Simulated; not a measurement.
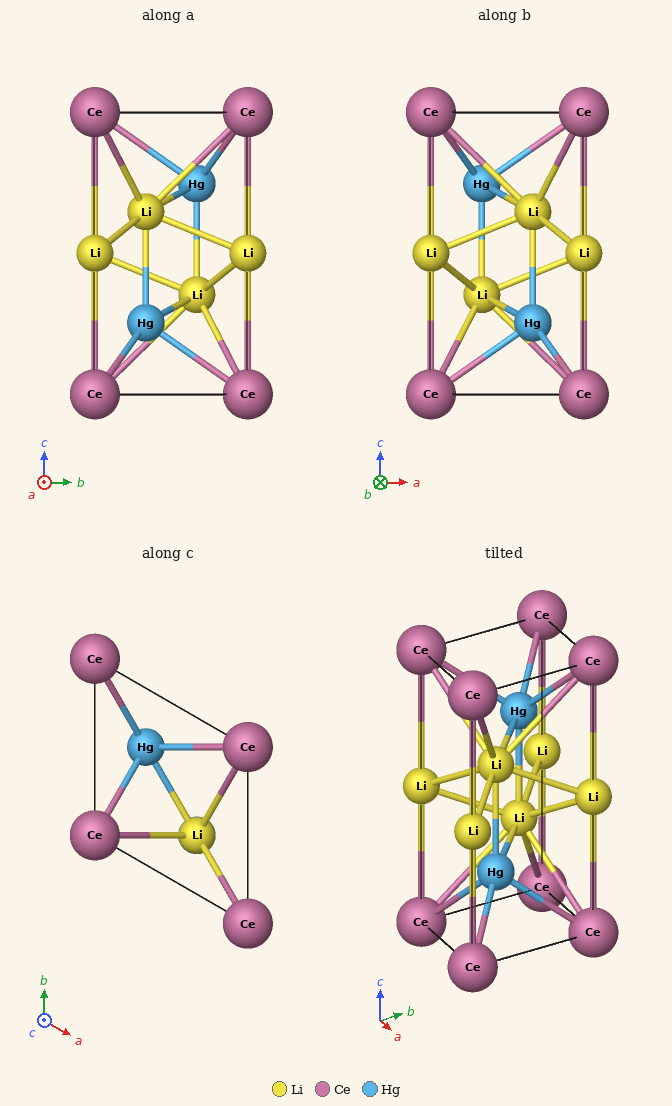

Drawn in the ball-and-stick manner and seen along the a axis, along the b axis, along the c axis and slightly off an axis. One conventional unit cell is framed, with atoms on its boundary repeated.

Lattice parameters: a = 4.492 Å, b = 4.492 Å, c = 7.178 Å, α = 90.00°, β = 90.00°, γ = 120.00°. Put a along x and b in the xy plane.

Question: Transcribe the picture into a POSCAR file, with free fractional coordinates to two decimals.

Answer:
```
Li Ce Hg
1.0
     4.492    0.000    0.000
    -2.246    3.890    0.000
     0.000    0.000    7.178
Li Ce Hg
3 1 2
Direct
  0.6667 0.3333 0.65
  0.3333 0.6667 0.35
  0.00 0.00 0.50
  0.00 0.00 0.00
  0.6667 0.3333 0.25
  0.3333 0.6667 0.75
```

The structure is a generated cell, made by putting these elements into a known structure type (the compound may or may not exist in this form); no relaxation was done. A calculation with the program used it as input.

The run behind this (12 atoms in its input) took 9.2 min of wall time on 2 threads (processor not recorded). The program was a development build.
